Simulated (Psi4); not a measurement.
**One shape, several levels: doublet C2H5N−**

Wanted: a comparison of 3 runs (U-revPBE/6-311+G**, UM06-L/6-311+G**, UTPSS/6-311+G**) of doublet C2H5N−. 

The calculation is run with Psi4 1.11.

### Step 1. The system as given

C2H5N− has 8 atoms, charge -1, and is taken as a doublet. SMILES of the parent species: `CC=N`. The shape is that of a PBE0-D4/def2-TZVP optimisation. That shape belongs to the parent species and isn't relaxed for this state.

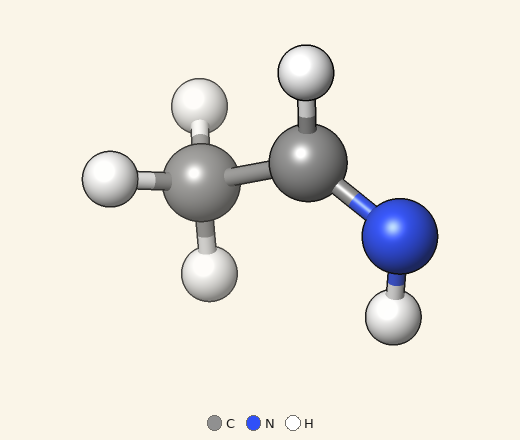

Viewed from a chosen angle; carbon grey, nitrogen blue, hydrogen white.

### Step 2. A single-point energy at U-revPBE/6-311+G(d,p) (run 1)

Input file calc.py:

```python
import psi4

psi4.set_memory(1600000000)
psi4.set_num_threads(1)
psi4.set_output_file('psi4.out', False)

molecule = psi4.geometry("""
-1 2
C     -0.89043895     1.11852889    -0.59715346
C      1.25307739    -0.32314317     0.53724914
N      1.31865089    -2.63616794     1.12174143
H     -0.31822988     1.95170914    -2.40127499
H     -2.53657938    -0.08579357    -0.90744649
H     -1.42995576     2.68870233     0.63570387
H      2.97046050     0.77422079     0.90045450
H     -0.36698481    -3.48786751     0.71072600
units au
symmetry c1
""")

options = {'reference': 'uks', 'puream': True, 'e_convergence': 1e-09, 'd_convergence': 1e-08, 'scf_type': 'pk', 'dft_radial_points': 99, 'dft_spherical_points': 590, 'maxiter': 200}
psi4.set_options(options)

e, wfn = psi4.energy('revpbe/6-311+G**', molecule=molecule, return_wfn=True)
psi4.oeprop(wfn, 'MULLIKEN_CHARGES', 'MAYER_INDICES', 'DIPOLE', title='REVPBE')
print('E =', round(e, 9))
```

Run with:

```
$ python calc.py
```

psi4.out:

```text
[...]
  Running in c1 symmetry.
[...]
  Nuclear repulsion =   71.159684048184786
[...]
  Multiplicity = 2
[...]
  Nalpha       = 13
  Nbeta        = 12
[...]
    Number of basis functions: 96
[...]
   @UKS iter   1:  -133.01404865969201    3.50145e-01   1.32542e-02 ADIIS/DIIS
[...]
   @UKS iter  20:  -133.90788022772065   -6.13909e-12   3.94116e-09 DIIS
[...]
   @S^2 Observed:                7.500650458E-01
[...]
  @UKS Final Energy:  -133.90788022772065
   => Energetics <=
    Nuclear Repulsion Energy =             71.1596840481847863
    One-Electron Energy =                -323.9378037976063069
    Two-Electron Energy =                 138.5572325127623685
    DFT Exchange-Correlation Energy =     -19.6869929910614943
    Empirical Dispersion Energy =           0.0000000000000000
    VV10 Nonlocal Energy =                  0.0000000000000000
    Total Energy =                       -133.9078802277206535
[...]
 Multipole Moments:
 ------------------------------------------------------------------------------------
     Multipole            Electronic (a.u.)      Nuclear  (a.u.)        Total (a.u.)
 ------------------------------------------------------------------------------------
 L = 1.  Multiply by 2.5417464519 to convert [e a0] to [Debye]
 Dipole X            :          2.5491511           -2.0525805            0.4965706
 Dipole Y            :         -3.7559719            2.3867711           -1.3692008
 Dipole Z            :          1.8438781           -1.3301061            0.5137720
 Magnitude           :                                                    1.5444271
[...]
  Mulliken Charges: (a.u.)
   Center  Symbol    Alpha    Beta     Spin     Total
       1     C     5.46564  3.29419  2.17145 -2.75982
       2     C     2.92541  2.96420 -0.03879  0.11039
       3     N     3.16676  3.65054 -0.48379  0.18270
       4     H     0.20572  0.40762 -0.20190  0.38667
       5     H     0.27541  0.42979 -0.15438  0.29480
       6     H     0.20573  0.40762 -0.20189  0.38665
       7     H     0.33459  0.43233 -0.09774  0.23308
       8     H     0.42075  0.41371  0.00704  0.16554
   Total alpha = 13.00000, Total beta = 12.00000, Total charge = -1.00000
[...]
```

Standard output:

```text
E = -133.907880228
```

It took 66 s on 1 thread of Intel Xeon Platinum 8488C (Sapphire Rapids), shared host; peak memory 0.77 GiB.

### Step 3. Energy and forces at UM06-L/6-311+G(d,p) (run 2)

Input file run.py:

```python
import psi4

psi4.set_memory('1600 MB')
psi4.set_num_threads(1)
psi4.set_output_file('output.dat', False)

m = psi4.geometry("""
-1 2
C
C 1 1.492988
N 2 1.262952 1 127.92095
H 1 1.094318 2 110.26927 3 -121.22482
H 1 1.091755 4 108.9507 2 -122.82095
H 1 1.094318 5 108.94892 4 115.97833
H 2 1.095477 3 116.61406 1 179.99671
H 3 1.022791 2 110.55004 7 179.99746
symmetry c1
no_reorient
no_com
""")

psi4.set_options({
    'reference': 'uks',
    'puream': True,
    'e_convergence': 1e-09,
    'd_convergence': 1e-08,
    'scf_type': 'pk',
    'dft_radial_points': 99,
    'dft_spherical_points': 590,
    'maxiter': 200,
})

result, w = psi4.gradient("m06-l/6-311+G**", molecule=m, return_wfn=True)
psi4.oeprop(w, "WIBERG_LOWDIN_INDICES", "MULLIKEN_CHARGES", "DIPOLE", title="M06-L")
print('gradient / Eh bohr^-1')
print(result.np.round(6))
print(f'energy = {w.energy():.10f} Eh')
```

Run with:

```
$ python run.py
```

output.dat:

```text
[...]
  Running in c1 symmetry.
[...]
  Nuclear repulsion =   71.159672069406767
[...]
  Multiplicity = 2
[...]
  Nalpha       = 13
  Nbeta        = 12
[...]
    Number of basis functions: 96
[...]
   @UKS iter   1:  -133.14026307189565    1.70793e-01   1.21966e-02 ADIIS/DIIS
[...]
   @UKS iter  29:  -133.90548998064213    7.44649e-12   6.61891e-09 DIIS
[...]
   @S^2 Observed:                7.518193713E-01
[...]
  @UKS Final Energy:  -133.90548998064213
   => Energetics <=
    Nuclear Repulsion Energy =             71.1596720694067670
    One-Electron Energy =                -323.9389259053869523
    Two-Electron Energy =                 138.5753082606220232
    DFT Exchange-Correlation Energy =     -19.7015444052839683
    Empirical Dispersion Energy =           0.0000000000000000
    VV10 Nonlocal Energy =                  0.0000000000000000
    Total Energy =                       -133.9054899806421304
[...]
  -Total Gradient:
     Atom            X                  Y                   Z
    ------   -----------------  -----------------  -----------------
       1        0.000003707045     0.000331863644    -0.012050626077
       2        0.000011948851    -0.005930047982     0.016104674575
       3       -0.000002746760     0.009911569970    -0.019264908872
       4        0.000722433759    -0.000530223035     0.004056145802
       5       -0.000004574647    -0.001456469855     0.004146748281
       6       -0.000726020871    -0.000529762286     0.004051081953
       7       -0.000005199531    -0.000598838687    -0.000823170666
       8        0.000000163131    -0.001185777399     0.003793021104
[...]
 Multipole Moments:
 ------------------------------------------------------------------------------------
     Multipole            Electronic (a.u.)      Nuclear  (a.u.)        Total (a.u.)
 ------------------------------------------------------------------------------------
 L = 1.  Multiply by 2.5417464519 to convert [e a0] to [Debye]
 Dipole X            :         -0.0002468           -0.0000014           -0.0002482
 Dipole Y            :         -1.4124797            0.8349790           -0.5775008
 Dipole Z            :          6.0136712           -3.3138735            2.6997977
 Magnitude           :                                                    2.7608721
[...]
```

The script printed:

```text
gradient / Eh bohr^-1
[[ 4.0000e-06  3.3200e-04 -1.2051e-02]
 [ 1.2000e-05 -5.9300e-03  1.6105e-02]
 [-3.0000e-06  9.9120e-03 -1.9265e-02]
 [ 7.2200e-04 -5.3000e-04  4.0560e-03]
 [-5.0000e-06 -1.4560e-03  4.1470e-03]
 [-7.2600e-04 -5.3000e-04  4.0510e-03]
 [-5.0000e-06 -5.9900e-04 -8.2300e-04]
 [ 0.0000e+00 -1.1860e-03  3.7930e-03]]
energy = -133.9054899806 Eh
```

Run time: 2.4 min. Hardware: 1 thread of Intel Xeon Platinum 8488C (Sapphire Rapids), shared host; peak memory 0.88 GiB.

### Step 4. Energy and gradient at UTPSS/6-311+G(d,p) (run 3)

Input file job.dat:

```
memory 1600 MB

molecule {
  -1 2
  C     -0.471200     0.591900    -0.316000
  C      0.663100    -0.171000     0.284300
  N      0.697800    -1.395000     0.593600
  H     -0.168400     1.032800    -1.270700
  H     -1.342300    -0.045400    -0.480200
  H     -0.756700     1.422800     0.336400
  H      1.571900     0.409700     0.476500
  H     -0.194200    -1.845700     0.376100
  symmetry c1
}

set globals {
  basis 6-311+G**
  reference uks
  puream true
  e_convergence 1e-09
  d_convergence 1e-08
  scf_type pk
  dft_radial_points 99
  dft_spherical_points 590
  maxiter 200
}

energy_value, wavefunction = gradient("tpss", return_wfn=True)
oeprop(wavefunction, "WIBERG_LOWDIN_INDICES", "QUADRUPOLE", "DIPOLE", title="TPSS")
```

Run with:

```
$ psi4 -n 1 job.dat job.out
```

job.out:

```text
[...]
  Running in c1 symmetry.
[...]
  Nuclear repulsion =   71.159683989324563
[...]
  Multiplicity = 2
[...]
  Nalpha       = 13
  Nbeta        = 12
[...]
    Number of basis functions: 96
[...]
   @UKS iter   1:  -133.10534139114077    2.94157e-01   1.30617e-02 DIIS/ADIIS
[...]
   @UKS iter  19:  -133.96446940843097   -1.81899e-12   6.78590e-09 DIIS
[...]
   @S^2 Observed:                7.500748177E-01
[...]
  @UKS Final Energy:  -133.96446940843097
   => Energetics <=
    Nuclear Repulsion Energy =             71.1596839893245630
    One-Electron Energy =                -323.9344289696616670
    Two-Electron Energy =                 138.5614266516068938
    DFT Exchange-Correlation Energy =     -19.7511510797007475
    Empirical Dispersion Energy =           0.0000000000000000
    VV10 Nonlocal Energy =                  0.0000000000000000
    Total Energy =                       -133.9644694084309720
[...]
  -Total Gradient:
     Atom            X                  Y                   Z
    ------   -----------------  -----------------  -----------------
       1       -0.000347636305     0.002923460123    -0.000836407677
       2       -0.001331050072    -0.021081775931     0.004611846108
       3       -0.009736836033     0.025157090561    -0.009661460833
       4        0.000869407883    -0.002864229019     0.002784241226
       5        0.003009337244    -0.001679441296     0.001513009437
       6        0.001953111058    -0.003584282532    -0.000187845387
       7        0.000386654343     0.000160187063     0.000107633355
       8        0.005196844528     0.000970336245     0.001668597659
[...]
 Multipole Moments:
 ------------------------------------------------------------------------------------
     Multipole            Electronic (a.u.)      Nuclear  (a.u.)        Total (a.u.)
 ------------------------------------------------------------------------------------
 L = 1.  Multiply by 2.5417464519 to convert [e a0] to [Debye]
 Dipole X            :          2.5033260           -2.0525805            0.4507455
 Dipole Y            :         -3.8574501            2.3867711           -1.4706790
 Dipole Z            :          1.8516846           -1.3301061            0.5215786
 Magnitude           :                                                    1.6242267
 L = 2.  Multiply by 1.3450342976 to convert [e a0^2] to [Debye ang]
 Quadrupole XX       :        -72.5326733           40.1237953          -32.4088780
 Quadrupole XY       :         35.6568182          -28.8135921            6.8432261
[...]
```

Run time: 2.2 min. Hardware: 1 thread of Intel Xeon Platinum 8488C (Sapphire Rapids), shared host; peak memory 0.88 GiB.

### Step 5. Overview of the runs

```csv
run,level,task,energy (Eh),HOMO energy (eV),LUMO energy (eV),⟨S²⟩,wall time
1,U-revPBE/6-311+G**,energy,-133.907880,2.70,2.87,0.750,66 s
2,UM06-L/6-311+G**,gradient,-133.905490,3.01,3.07,0.752,2.4 min
3,UTPSS/6-311+G**,gradient,-133.964469,2.74,2.97,0.750,2.2 min
```

### Step 6. Summary of results

| quantity | value |
| --- | --- |
| run 3: total energy | -133.96447 Eh |
| run 3: HOMO energy (highest over α and β) | 2.74 eV |
| run 3: LUMO energy (lowest over α and β) | 2.97 eV |
| run 3: ⟨S²⟩ | 0.750 |
| run 3: largest force on an atom | 1.473 eV/Å |

In words: Totals of different functionals can't be ranked against each other. In runs 1, 2, 3 the HOMO lies above zero, so the outermost electron may be held by the basis alone. All runs together took 5.7 min, the longest 2.4 min.
